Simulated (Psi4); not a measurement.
## CH3S (charge −1): frequency calculation (part 3 of 3)

The same run, continued: CH3S, charge −1, SMILES C[S-]; SVWN-RPA/6-31G*, RKS (Psi4 1.11). The geometry was optimised with SVWN-RPA/6-31G*.

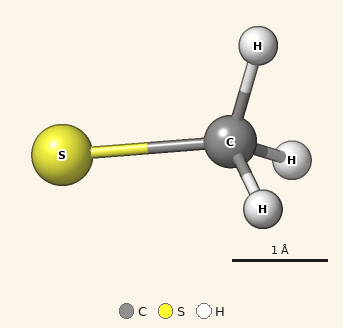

*The input geometry (ball-and-stick view, seen at a tilt).*

What the program printed, continued:
```
    1    -0.01683686676774    -0.11084984731559    -0.03460668044733    -0.00696876818910    -0.00709944337587
    2    -0.04569120556009    -0.01240191003145     0.00397555123463    -0.24404322246183    -0.07916044955683
    3    -0.01128695254829    -0.13161060177688    -0.00286079194004    -0.07419682851601    -0.07175116712090
    4     0.00566959222420     0.01356571300925    -0.00945641724188     0.00799590584525     0.00843187920843
    5     0.00221559621083     0.00062213724783     0.01798518630111     0.00388783166979    -0.00754440878330
    6     0.00163965725534     0.00950925111367     0.01230149699425    -0.00301438910266    -0.00443813566212
    7     0.01536654022182    -0.01767325348753     0.00030502538226    -0.00235725083729     0.00024664256563
    8     0.00142164665632    -0.00317341045357    -0.00229218332572    -0.01998635437412     0.02258008001001
    9     0.01436067106627    -0.01617423109261    -0.00241451192151    -0.00657988719600     0.00846470426061
   10     0.01815628080219     0.12278474018830    -0.00000907137390    -0.00135922842717    -0.00238081217606
   11     0.04553233458003     0.01529734630646    -0.02235735628314    -0.00347498573841    -0.02001305385913
   12     0.01529734630646     0.14601247391430    -0.00782756351268    -0.00034657252967    -0.00773546282355
   13    -0.02235735628314    -0.00782756351268     0.04376753805899     0.00268795237890     0.00080000779420
   14    -0.00347498573841    -0.00034657252967     0.00268795237890     0.26361422940451     0.08413501773637
   15    -0.02001305385913    -0.00773546282355     0.00080000779420     0.08413501773637     0.07546767158926

	total time  =         28 seconds =       0.47 minutes

  ==> Harmonic Vibrational Analysis <==

  non-mass-weighted Hessian:       Symmetric? True   Hermitian? True   Lin Dep Dim?  0 (0)
  projection of translations (True) and rotations (True) removed 6 degrees of freedom (6)
  total projector:                 Symmetric? True   Hermitian? True   Lin Dep Dim?  6 (6)
  mass-weighted Hessian:           Symmetric? True   Hermitian? True   Lin Dep Dim?  0 (0)
  pre-proj  low-frequency mode:    0.0000i [cm^-1]
  pre-proj  low-frequency mode:    0.0000i [cm^-1]
  pre-proj  low-frequency mode:    0.0000i [cm^-1]
  pre-proj  low-frequency mode:    0.0000i [cm^-1]
  pre-proj  low-frequency mode:    0.0000i [cm^-1]
  pre-proj  low-frequency mode:    3.6003  [cm^-1]
  pre-proj  all modes:['273.7440i' '273.7419i' '232.2249i' '24.3165i' '5.8130i' '3.6003'
 '714.3139' '907.7096' '907.7492' '1303.1126' '1444.8563' '1444.9079'
 '2859.5659' '2903.9130' '2904.0315']
  projected mass-weighted Hessian: Symmetric? True   Hermitian? True   Lin Dep Dim?  6 (6)
  post-proj low-frequency mode:    0.0000i [cm^-1] (TR)
  post-proj low-frequency mode:    0.0000i [cm^-1] (TR)
  post-proj low-frequency mode:    0.0000i [cm^-1] (TR)
  post-proj low-frequency mode:    0.0000  [cm^-1] (TR)
  post-proj low-frequency mode:    0.0000  [cm^-1] (TR)
  post-proj low-frequency mode:    0.0000  [cm^-1] (TR)
  post-proj  all modes:['0.0000i' '0.0000i' '0.0000i' '0.0000' '0.0000' '0.0000' '712.7474'
 '907.6519' '907.6914' '1303.1108' '1444.8562' '1444.9078' '2859.5659'
 '2903.9130' '2904.0315']

  Vibration                       7                   8                   9
  Freq [cm^-1]                 712.7474            907.6519            907.6914
  Irrep                           A                   A                   A
  Reduced mass [u]              6.7621              1.1890              1.1890
  Force const [mDyne/A]         2.0240              0.5771              0.5772
  Turning point v=0 [a0]        0.1581              0.3340              0.3340
  RMS dev v=0 [a0 u^1/2]        0.2906              0.2575              0.2575
  IR activ [km/mol]             6.8494             24.9461             24.9426
  Char temp [K]               1025.4848           1305.9090           1305.9658
  ----------------------------------------------------------------------------------
      1   C                0.50 -0.11 -0.27    0.06  0.02  0.10   -0.01 -0.12  0.03
      2   S               -0.22  0.05  0.12   -0.01 -0.00 -0.02    0.00  0.02 -0.01
      3   H                0.38 -0.07 -0.23   -0.46  0.00 -0.01   -0.50  0.32  0.29
      4   H                0.40 -0.08 -0.19    0.56 -0.17 -0.50    0.00  0.26 -0.05
      5   H                0.38 -0.11 -0.21   -0.42  0.07 -0.05    0.57  0.05 -0.38

  Vibration                       10                  11                  12
  Freq [cm^-1]                1303.1108           1444.8562           1444.9078
  Irrep                           A                   A                   A
  Reduced mass [u]              1.1451              1.0607              1.0608
  Force const [mDyne/A]         1.1457              1.3047              1.3048
  Turning point v=0 [a0]        0.2840              0.2803              0.2803
  RMS dev v=0 [a0 u^1/2]        0.2149              0.2041              0.2041
  IR activ [km/mol]            100.6721             0.3486              0.3483
  Char temp [K]               1874.8864           2078.8264           2078.9006
  ----------------------------------------------------------------------------------
      1   C               -0.10  0.02  0.05   -0.03 -0.03 -0.05    0.00 -0.06  0.03
      2   S               -0.01  0.00  0.00   -0.00 -0.00 -0.00    0.00 -0.00  0.00
      3   H                0.50 -0.27 -0.11    0.27  0.49  0.45    0.37 -0.06  0.06
      4   H                0.35 -0.14 -0.43    0.21  0.11 -0.31    0.01  0.71 -0.10
      5   H                0.53  0.10 -0.20   -0.03 -0.22  0.52   -0.43  0.12 -0.38

  Vibration                       13                  14                  15
  Freq [cm^-1]                2859.5659           2903.9130           2904.0315
  Irrep                           A                   A                   A
  Reduced mass [u]              1.0293              1.1033              1.1033
  Force const [mDyne/A]         4.9589              5.4817              5.4822
  Turning point v=0 [a0]        0.2023              0.1939              0.1938
  RMS dev v=0 [a0 u^1/2]        0.1451              0.1440              0.1440
  IR activ [km/mol]            265.1531            108.1797            108.1620
  Char temp [K]               4114.2787           4178.0843           4178.2548
  ----------------------------------------------------------------------------------
      1   C                0.04 -0.01 -0.02   -0.05 -0.01 -0.08   -0.01 -0.09  0.02
      2   S                0.00 -0.00 -0.00    0.00  0.00  0.00    0.00  0.00 -0.00
      3   H               -0.07 -0.37  0.44   -0.08 -0.30  0.32    0.08  0.42 -0.53
      4   H               -0.44 -0.06 -0.38    0.62  0.08  0.51    0.04 -0.03  0.04
      5   H                0.02  0.54  0.20   -0.01  0.35  0.10    0.01  0.67  0.28

  ==> Thermochemistry Components <==

  Entropy, S
    Electronic S                             0.000 [cal/(mol K)]        0.000 [J/(mol K)]       0.00000000 [mEh/K] (multiplicity = 1)
    Translational S                         37.467 [cal/(mol K)]      156.762 [J/(mol K)]       0.05970768 [mEh/K] (mol. weight = 46.9955 [u], P = 101325.00 [Pa])
    Rotational S                            17.840 [cal/(mol K)]       74.643 [J/(mol K)]       0.02843018 [mEh/K] (symmetry no. = 3)
    Vibrational S                            0.619 [cal/(mol K)]        2.590 [J/(mol K)]       0.00098638 [mEh/K]
  Total S                                   55.926 [cal/(mol K)]      233.996 [J/(mol K)]       0.08912423 [mEh/K]
  Correction S                               0.000 [cal/(mol K)]        0.000 [J/(mol K)]       0.00000000 [mEh/K]

  Constant volume heat capacity, Cv
    Electronic Cv                            0.000 [cal/(mol K)]        0.000 [J/(mol K)]       0.00000000 [mEh/K]
    Translational Cv                         2.981 [cal/(mol K)]       12.472 [J/(mol K)]       0.00475022 [mEh/K]
    Rotational Cv                            2.981 [cal/(mol K)]       12.472 [J/(mol K)]       0.00475022 [mEh/K]
    Vibrational Cv                           2.113 [cal/(mol K)]        8.842 [J/(mol K)]       0.00336779 [mEh/K]
  Total Cv                                   8.075 [cal/(mol K)]       33.786 [J/(mol K)]       0.01286823 [mEh/K]
  Correction Cv                              0.000 [cal/(mol K)]        0.000 [J/(mol K)]       0.00000000 [mEh/K]

  Constant pressure heat capacity, Cp
    Electronic Cp                            0.000 [cal/(mol K)]        0.000 [J/(mol K)]       0.00000000 [mEh/K]
    Translational Cp                         4.968 [cal/(mol K)]       20.786 [J/(mol K)]       0.00791703 [mEh/K]
    Rotational Cp                            2.981 [cal/(mol K)]       12.472 [J/(mol K)]       0.00475022 [mEh/K]
    Vibrational Cp                           2.113 [cal/(mol K)]        8.842 [J/(mol K)]       0.00336779 [mEh/K]
  Total Cp                                  10.062 [cal/(mol K)]       42.100 [J/(mol K)]       0.01603504 [mEh/K]
  Correction Cp                              0.000 [cal/(mol K)]        0.000 [J/(mol K)]       0.00000000 [mEh/K]

  ==> Thermochemistry Energy Analysis <==

  Raw electronic energy, E_e
  Total E_e, Electronic energy at well bottom                                          -436.84137556 [Eh]

  Zero-point vibrational energy, ZPVE = Sum_i omega_i / 2,  E_0 = E_e + ZPVE
    Vibrational ZPVE                        21.999 [kcal/mol]       92.044 [kJ/mol]       0.03505753 [Eh]        7694.238 [cm^-1]
  Correction ZPVE to E_e                    21.999 [kcal/mol]       92.044 [kJ/mol]       0.03505753 [Eh]        7694.238 [cm^-1]
  Total E_0, Enthalpy at 0 [K]                                                         -436.80631804 [Eh]
  *** Absolute enthalpy, not an enthalpy of formation ***

  Thermal (internal) energy, E (includes ZPVE and finite-temperature corrections)
    Electronic contrib to E beyond E_e       0.000 [kcal/mol]        0.000 [kJ/mol]       0.00000000 [Eh]
    Translational contrib to E               0.889 [kcal/mol]        3.718 [kJ/mol]       0.00141628 [Eh]
    Rotational contrib to E                  0.889 [kcal/mol]        3.718 [kJ/mol]       0.00141628 [Eh]
    Vibrational contrib to E                22.147 [kcal/mol]       92.663 [kJ/mol]       0.03529350 [Eh]
  Correction E                              23.924 [kcal/mol]      100.100 [kJ/mol]       0.03812606 [Eh]
  Total E, Thermal (internal) energy at  298.15 [K]                                    -436.80324951 [Eh]

  Enthalpy, H_trans = E_trans + k_B * T = E_trans + P * V
    Electronic contrib to H beyond E_e       0.000 [kcal/mol]        0.000 [kJ/mol]       0.00000000 [Eh]
    Translational contrib to H               1.481 [kcal/mol]        6.197 [kJ/mol]       0.00236046 [Eh]
    Rotational contrib to H                  0.889 [kcal/mol]        3.718 [kJ/mol]       0.00141628 [Eh]
    Vibrational contrib to H                22.147 [kcal/mol]       92.663 [kJ/mol]       0.03529350 [Eh]
  Correction H                              24.517 [kcal/mol]      102.579 [kJ/mol]       0.03907024 [Eh]
  Total H, Enthalpy at  298.15 [K]                                                     -436.80230532 [Eh]
  *** Absolute enthalpy, not an enthalpy of formation ***

  Gibbs free energy, G = H - T * S
    Electronic contrib to G beyond E_e       0.000 [kcal/mol]        0.000 [kJ/mol]       0.00000000 [Eh]
    Translational contrib to G              -9.690 [kcal/mol]      -40.541 [kJ/mol]      -0.01544138 [Eh]
    Rotational contrib to G                 -4.430 [kcal/mol]      -18.536 [kJ/mol]      -0.00706018 [Eh]
    Vibrational contrib to G                21.962 [kcal/mol]       91.891 [kJ/mol]       0.03499941 [Eh]
  Correction G                               7.843 [kcal/mol]       32.813 [kJ/mol]       0.01249785 [Eh]
  Total G, Gibbs energy at  298.15 [K]                                                 -436.82887771 [Eh]
  *** Absolute Gibbs energy, not a free energy of formation ***

    Psi4 run time: 0:00:33.42
```

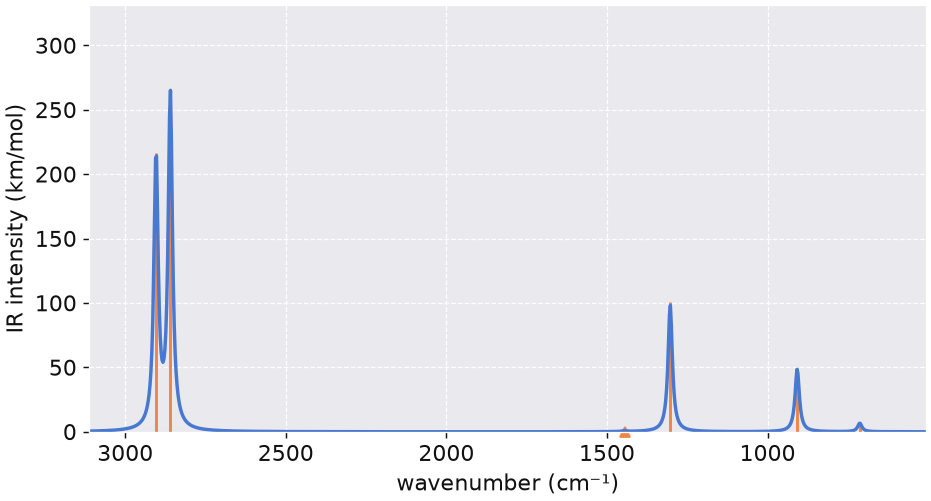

*Harmonic infrared spectrum, unscaled: sticks (degenerate modes added up, dark ones marked on the axis) with a Lorentzian envelope of 16 cm⁻¹ full width, scaled to the tallest stick.*

9 modes from 713 to 2904 cm⁻¹, none imaginary. The strongest line is at 2860 cm⁻¹ (265 km/mol). All modes, in cm⁻¹ (km/mol): 713 (6.8), 908 (25), 908 (25), 1303 (101), 1445 (0.3), 1445 (0.3), 2860 (265), 2904 (108), 2904 (108).

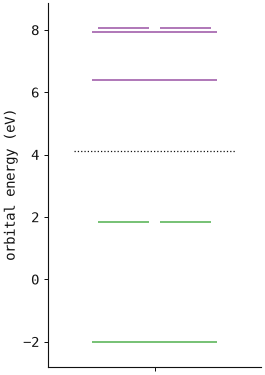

*Orbital energies near the frontier; the dotted line parts filled from empty levels, and levels within 0.02 eV of each other stand side by side.*

Highest filled 1.84 eV, lowest empty 6.40 eV, 4.56 eV apart.

This output came from the following input.

Input file (calc.in):
```
memory 1600 mb

molecule {
  -1 1
  C     -0.114498     0.026311     0.062033
  S      1.447773    -0.333456    -0.785809
  H     -0.313380    -0.653521     0.920959
  H     -1.003870    -0.063741    -0.601607
  H     -0.158269     1.056850     0.481016
  symmetry c1
}

set globals {
  basis                      6-31G*
  reference                  rks
  t                          298.15
  rotational_symmetry_number 3
}

frequency('svwn')
```

Run as:
```bash
psi4 -n 1 calc.in calc.out
```

Summary:

- outcome: converged
- total energy: −436.841376 hartree
- basis functions: 40
- HOMO: 1.84 eV
- LUMO: 6.40 eV
- zero-point energy: 0.035058 hartree
- wavenumbers, lowest and highest: 713 and 2904 cm⁻¹
- hardware: 1 thread of AMD EPYC (Zen 3), 192 GiB of memory available, shared host
- wall time: 36 s
- peak memory: 0.25 GiB

Notes:

Also noted for this run: unbound anion.
